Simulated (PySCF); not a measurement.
## CF$_{3}$: geometry relaxation

- system: CF$_{3}$, multiplicity 2
- method: PBE0/cc-pwCVDZ, UKS (PySCF 2.14.0)

The geometry comes from this level: PBE0-D4/def2-TZVP. Figures and captions count atoms from 1; the log counts them from 0 in places.

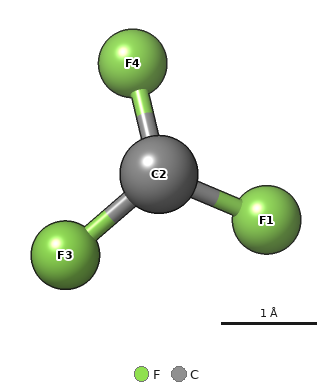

*The input geometry (ball-and-stick view, seen on its broad side; atoms are numbered from 1 in the order of the input).*

Bond lengths as drawn: C–F 1.31 Å.

The input (run.py):
```python
from pyscf import gto, dft
from pyscf.geomopt.geometric_solver import kernel as optimise

molecule = gto.Mole()
molecule.atom = 'start.xyz'
molecule.verbose = 3
molecule.charge = 0
molecule.basis = 'cc-pwcvdz'
molecule.max_memory = 1860
molecule.spin = 1
molecule.build()

calc0 = dft.UKS(molecule, xc='pbe0')
calc0.grids.level = 4
calc0.conv_tol = 1e-10
converged, mol_eq = optimise(calc0, maxsteps=60, convergence_set='GAU_TIGHT')
print('converged:', converged)
print(mol_eq.tostring())

calc0.reset(mol_eq)
molecule = mol_eq
calc0.kernel()
if not calc0.converged:
    calc0 = calc0.newton().run(calc0.mo_coeff, calc0.mo_occ)
etot = calc0.e_tot
print('E(%s) = %.9f' % ('PBE0', etot))
```

File start.xyz:
```
4

F     -1.227500     0.024900     0.265400
C     -0.039500    -0.059500    -0.286700
F      0.658900    -1.044900     0.227300
F      0.608100     1.079500    -0.205900
```

Run on 1 thread of Arm Neoverse V1, 24 GiB of memory available, shared host.

Launch command:
```bash
OMP_NUM_THREADS=1 python run.py
```

Log:
```
#|     Arguments passed to driver run_optimizer():      |#
convergence_set           GAU_TIGHT
customengine              <pyscf.geomopt.geometric_solver.PySCFEngine object>
maxiter                   60
----------------------------------------------------------
Custom engine selected.
Bonds will be generated from interatomic distances less than 1.20 times sum of covalent radii
12 internal coordinates being used (instead of 12 Cartesians)
Internal coordinate system (atoms numbered from 1):
Distance 1-2
Distance 2-3
Distance 2-4
Angle 1-2-3
Angle 1-2-4
Angle 3-2-4
Translation-X 1-4
Translation-Y 1-4
Translation-Z 1-4
Rotation-A 1-4
Rotation-B 1-4
Rotation-C 1-4
<class 'geometric.internal.Distance'> : 3
<class 'geometric.internal.Angle'> : 3
<class 'geometric.internal.TranslationX'> : 1
<class 'geometric.internal.TranslationY'> : 1
<class 'geometric.internal.TranslationZ'> : 1
<class 'geometric.internal.RotationA'> : 1
<class 'geometric.internal.RotationB'> : 1
<class 'geometric.internal.RotationC'> : 1
> ===== Optimization Info: ====
> Job type: Energy minimization
> Maximum number of optimization cycles: 60
> Initial / maximum trust radius (Angstrom): 0.100 / 0.300
> Convergence Criteria:
> Will converge when all 5 criteria are reached:
>  |Delta-E| < 1.00e-06
>  RMS-Grad  < 1.00e-05
>  Max-Grad  < 1.50e-05
>  RMS-Disp  < 4.00e-05
>  Max-Disp  < 6.00e-05
> === End Optimization Info ===

Geometry optimization cycle 1
Cartesian coordinates (Angstrom)
 Atom        New coordinates             dX        dY        dZ
   F  -1.227500   0.024900   0.265400    0.000000  0.000000  0.000000
   C  -0.039500  -0.059500  -0.286700    0.000000  0.000000  0.000000
   F   0.658900  -1.044900   0.227300    0.000000  0.000000  0.000000
   F   0.608100   1.079500  -0.205900    0.000000  0.000000  0.000000

WARN: Mole.unit (angstrom) is changed to Bohr

WARN: HOMO -0.15238469257644 >= LUMO -0.152384692576447

converged SCF energy = -337.261399701204  <S^2> = 0.75167381  2S+1 = 2.0016731
--------------- UKS_Scanner gradients ---------------
         x                y                z
0 F     0.0057304150    -0.0004698649    -0.0031628800
1 C     0.0009912497     0.0013613121     0.0070066187
2 F    -0.0034902281     0.0047916360    -0.0029977338
3 F    -0.0032296193    -0.0056670402    -0.0008487418
----------------------------------------------
cycle 1: E = -337.261399701  dE = -337.261  norm(grad) = 0.013505
Step    0 : Gradient = 6.752e-03/7.206e-03 (rms/max) Energy = -337.2613997012
Hessian Eigenvalues: 5.00000e-02 5.00000e-02 5.00000e-02 ... 6.37761e-01 6.37807e-01 6.38067e-01

Geometry optimization cycle 2
Cartesian coordinates (Angstrom)
 Atom        New coordinates             dX        dY        dZ
   F  -1.230288   0.024905   0.267919   -0.002788  0.000005  0.002519
   C  -0.040326  -0.060782  -0.292633   -0.000826 -0.001282 -0.005933
   F   0.660783  -1.047346   0.229446    0.001883 -0.002446  0.002146
   F   0.609754   1.082544  -0.204515    0.001654  0.003044  0.001385
converged SCF energy = -337.261518132829  <S^2> = 0.75169232  2S+1 = 2.0016916
--------------- UKS_Scanner gradients ---------------
         x                y                z
0 F     0.0012263286     0.0000181760    -0.0000681100
1 C    -0.0000229026    -0.0000839191    -0.0002896950
2 F    -0.0006402346     0.0010851965    -0.0000306977
3 F    -0.0005606660    -0.0010002459     0.0003859516
----------------------------------------------
cycle 2: E = -337.261518133  dE = -0.000118432  norm(grad) = 0.002157
Step    1 : Displace = 4.457e-03/6.118e-03 (rms/max) Trust = 1.000e-01 (=) Grad = 1.078e-03/1.260e-03 (rms/max) E (change) = -337.2615181328 (-1.184e-04) Quality = 1.072
Hessian Eigenvalues: 4.99924e-02 5.00000e-02 5.00000e-02 ... 5.24552e-01 6.37786e-01 6.37981e-01

Geometry optimization cycle 3
Cartesian coordinates (Angstrom)
 Atom        New coordinates             dX        dY        dZ
   F  -1.234181   0.024241   0.267089   -0.003892 -0.000663 -0.000830
   C  -0.039782  -0.060060  -0.288222    0.000544  0.000722  0.004412
   F   0.662590  -1.051039   0.228159    0.001807 -0.003693 -0.001287
   F   0.611170   1.085211  -0.206678    0.001416  0.002667 -0.002163
converged SCF energy = -337.261509224244  <S^2> = 0.75169737  2S+1 = 2.0016967
--------------- UKS_Scanner gradients ---------------
         x                y                z
0 F    -0.0014153510    -0.0000955501    -0.0003457728
1 C     0.0002246770     0.0003185816     0.0015838435
2 F     0.0006192282    -0.0012512551    -0.0003794323
3 F     0.0005742030     0.0010444928    -0.0008610449
----------------------------------------------
cycle 3: E = -337.261509224  dE = 8.90859e-06  norm(grad) = 0.00300792
Step    2 : Displace = 4.139e-03/4.520e-03 (rms/max) Trust = 1.414e-01 (+) Grad = 1.504e-03/1.631e-03 (rms/max) E (change) = -337.2615092242 (+8.909e-06) Quality = -0.609
Hessian Eigenvalues: 4.99502e-02 5.00000e-02 5.00000e-02 ... 6.37785e-01 6.37951e-01 7.58713e-01

Geometry optimization cycle 4
Cartesian coordinates (Angstrom)
 Atom        New coordinates             dX        dY        dZ
   F  -1.232388   0.024377   0.267682    0.001793  0.000136  0.000593
   C  -0.040125  -0.060579  -0.290667   -0.000343 -0.000519 -0.002445
   F   0.661837  -1.049437   0.228777   -0.000753  0.001602  0.000618
   F   0.610462   1.083928  -0.205435   -0.000708 -0.001283  0.001243
converged SCF energy = -337.261523395155  <S^2> = 0.75169568  2S+1 = 2.001695
--------------- UKS_Scanner gradients ---------------
         x                y                z
0 F    -0.0003055817    -0.0000125525    -0.0000724053
1 C     0.0000499126     0.0000615914     0.0003283241
2 F     0.0001314769    -0.0002608531    -0.0000725318
3 F     0.0001269146     0.0002297423    -0.0001857751
----------------------------------------------
cycle 4: E = -337.261523395  dE = -1.41709e-05  norm(grad) = 0.000637851
Step    3 : Displace = 2.071e-03/2.522e-03 (rms/max) Trust = 2.069e-03 (-) Grad = 3.189e-04/3.378e-04 (rms/max) E (change) = -337.2615233952 (-1.417e-05) Quality = 0.997
Hessian Eigenvalues: 4.99464e-02 5.00000e-02 5.00000e-02 ... 6.37785e-01 6.37967e-01 7.59787e-01

Geometry optimization cycle 5
Cartesian coordinates (Angstrom)
 Atom        New coordinates             dX        dY        dZ
   F  -1.231917   0.024085   0.267942    0.000471 -0.000292  0.000260
   C  -0.040258  -0.060862  -0.291291   -0.000133 -0.000283 -0.000624
   F   0.661692  -1.049191   0.228754   -0.000145  0.000245 -0.000023
   F   0.610152   1.083464  -0.204945   -0.000310 -0.000464  0.000490
converged SCF energy = -337.261524052403  <S^2> = 0.7516952  2S+1 = 2.0016945
--------------- UKS_Scanner gradients ---------------
         x                y                z
0 F    -0.0000003547     0.0000076946    -0.0000045043
1 C     0.0000033981    -0.0000001746     0.0000036479
2 F    -0.0000029372     0.0000074956     0.0000062061
3 F     0.0000025750     0.0000033087    -0.0000076150
----------------------------------------------
cycle 5: E = -337.261524052  dE = -6.57248e-07  norm(grad) = 1.68345e-05
Step    4 : Displace = 5.511e-04/6.617e-04 (rms/max) Trust = 2.927e-03 (+) Grad = 8.417e-06/1.016e-05 (rms/max) E (change) = -337.2615240524 (-6.572e-07) Quality = 0.984
Hessian Eigenvalues: 4.88100e-02 5.00000e-02 5.00000e-02 ... 6.37785e-01 6.37908e-01 7.66329e-01

Geometry optimization cycle 6
Cartesian coordinates (Angstrom)
 Atom        New coordinates             dX        dY        dZ
   F  -1.231925   0.023752   0.268053   -0.000008 -0.000333  0.000111
   C  -0.040304  -0.061018  -0.291286   -0.000046 -0.000156  0.000005
   F   0.661754  -1.049375   0.228567    0.000062 -0.000183 -0.000187
   F   0.610028   1.083339  -0.204776   -0.000124 -0.000125  0.000169
converged SCF energy = -337.261524053087  <S^2> = 0.75169519  2S+1 = 2.0016945
--------------- UKS_Scanner gradients ---------------
         x                y                z
0 F     0.0000025009     0.0000083188    -0.0000024049
1 C     0.0000015014    -0.0000003321    -0.0000043688
2 F    -0.0000028886     0.0000090838     0.0000090560
3 F     0.0000015562     0.0000012452    -0.0000044236
----------------------------------------------
cycle 6: E = -337.261524053  dE = -6.83542e-10  norm(grad) = 1.72946e-05
```

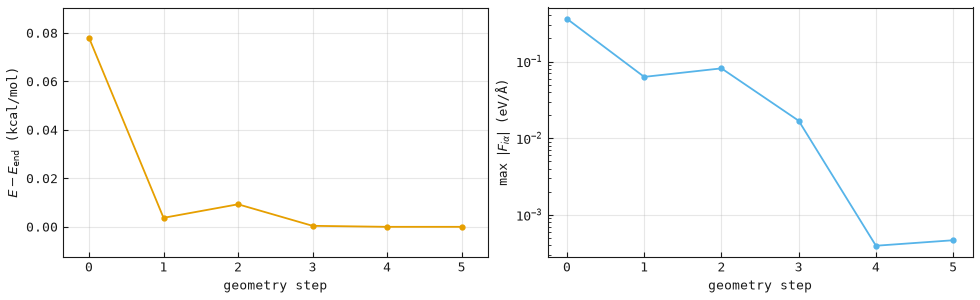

*Progress of the relaxation, step by step (steps are counted from 0).*

After 5 geometry steps the energy has fallen by 0.08 kcal/mol. Largest force component: 0.36 eV/Å at the start, 0.00047 eV/Å at the end. The largest moves after the best rigid fit, 0.005 Å, are those of F1, C2, F3 and F4. By element the largest moves are F 0.005 Å, C 0.005 Å. Among the contacts that change: C2–F3 1.313 → 1.319 Å. (Atoms are counted from 1 in the order of the input.)

```
Step    5 : Displace = 8.557e-06/1.245e-05 (rms/max) Trust = 4.139e-03 (+) Grad = 8.647e-06/1.315e-05 (rms/max) E (change) = -337.2615240531 (-6.835e-10) Quality = 0.091
Hessian Eigenvalues: 4.88100e-02 5.00000e-02 5.00000e-02 ... 6.37785e-01 6.37908e-01 7.66329e-01
Converged! =D

converged: True
F          -1.23192537        0.02375208        0.26805341
C          -0.04030424       -0.06101762       -0.29128579
F           0.66175377       -1.04937479        0.22856738
F           0.61002769        1.08333870       -0.20477633

WARN: HOMO -0.155440571018868 >= LUMO -0.155440571018872

converged SCF energy = -337.261524053054  <S^2> = 0.75169517  2S+1 = 2.0016944
E(PBE0) = -337.261524053
```

Trajectory as extended XYZ (Å, eV, eV/Å), 6 frames, from step=0 to step=5:
```
4
Properties=species:S:1:pos:R:3:forces:R:3 step=0 energy=-9177.35021
F    -1.2275    0.0249    0.2654   -0.2947   0.0242   0.1626
C    -0.0395   -0.0595   -0.2867   -0.0510  -0.0700  -0.3603
F     0.6589   -1.0449    0.2273    0.1795  -0.2464   0.1542
F     0.6081    1.0795   -0.2059    0.1661   0.2914   0.0436
4
Properties=species:S:1:pos:R:3:forces:R:3 step=1 energy=-9177.35344
F    -1.2303    0.0249    0.2679   -0.0631  -0.0009   0.0035
C    -0.0403   -0.0608   -0.2926    0.0012   0.0043   0.0149
F     0.6608   -1.0473    0.2294    0.0329  -0.0558   0.0016
F     0.6098    1.0825   -0.2045    0.0288   0.0514  -0.0198
4
Properties=species:S:1:pos:R:3:forces:R:3 step=2 energy=-9177.35319
F    -1.2342    0.0242    0.2671    0.0728   0.0049   0.0178
C    -0.0398   -0.0601   -0.2882   -0.0116  -0.0164  -0.0814
F     0.6626   -1.0510    0.2282   -0.0318   0.0643   0.0195
F     0.6112    1.0852   -0.2067   -0.0295  -0.0537   0.0443
4
Properties=species:S:1:pos:R:3:forces:R:3 step=3 energy=-9177.35358
F    -1.2324    0.0244    0.2677    0.0157   0.0006   0.0037
C    -0.0401   -0.0606   -0.2907   -0.0026  -0.0032  -0.0169
F     0.6618   -1.0494    0.2288   -0.0068   0.0134   0.0037
F     0.6105    1.0839   -0.2054   -0.0065  -0.0118   0.0096
4
Properties=species:S:1:pos:R:3:forces:R:3 step=4 energy=-9177.35360
F    -1.2319    0.0241    0.2679    0.0000  -0.0004   0.0002
C    -0.0403   -0.0609   -0.2913   -0.0002   0.0000  -0.0002
F     0.6617   -1.0492    0.2288    0.0002  -0.0004  -0.0003
F     0.6102    1.0835   -0.2049   -0.0001  -0.0002   0.0004
4
Properties=species:S:1:pos:R:3:forces:R:3 step=5 energy=-9177.35360
F    -1.2319    0.0238    0.2681   -0.0001  -0.0004   0.0001
C    -0.0403   -0.0610   -0.2913   -0.0001   0.0000   0.0002
F     0.6618   -1.0494    0.2286    0.0001  -0.0005  -0.0005
F     0.6100    1.0833   -0.2048   -0.0001  -0.0001   0.0002
```

Summary:

```tsv
quantity	value
outcome	converged
total energy	−337.261524 hartree
basis functions	72
⟨S²⟩	0.752
dipole moment	0.24 D
wall time	96 s
peak memory	0.75 GiB
```
